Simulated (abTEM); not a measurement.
# LiTaO₃ along [001]: contrast against defocus

LiTaO₃ in the trigonal space group R3c, with a = 5.207 Å and c = 13.917 Å. Simulated picture (abTEM, multislice) for a parallel beam of 200 keV electrons through 14 Å of crystal, with a spherical aberration of 10 µm and a 35 mrad aperture. Underfocus counts as positive. On the right, the intensity at the marked columns in five pictures at separate settings of the focus.

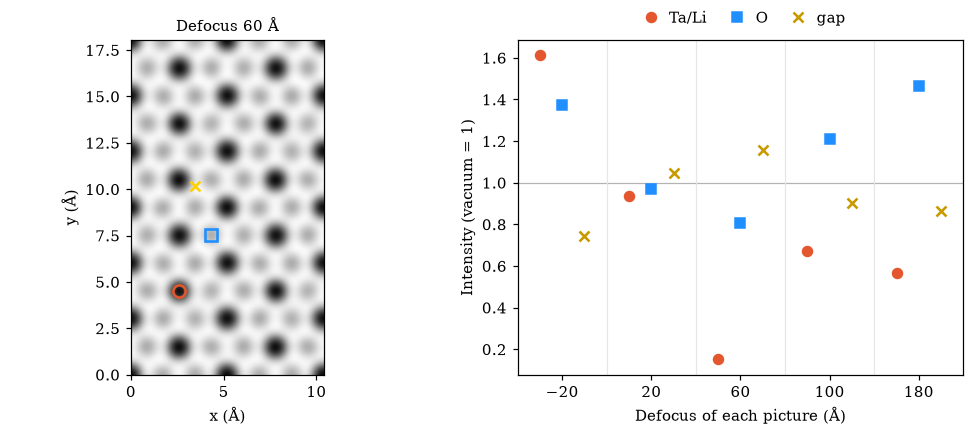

The Ta/Li column is dark at a defocus of 60 Å (0.15 of the vacuum level) and bright at −20 Å (1.61). Whether atoms look dark or bright is a matter of focus, which is why such pictures are read beside a simulation. In the picture shown, the darkest of these places is the Ta/Li column (0.15) and the brightest the gap (1.16).

Measured cost: 4.4 s on 1 thread of Arm Neoverse V2, shared host (abTEM, HRTEM image, LiTaO3).
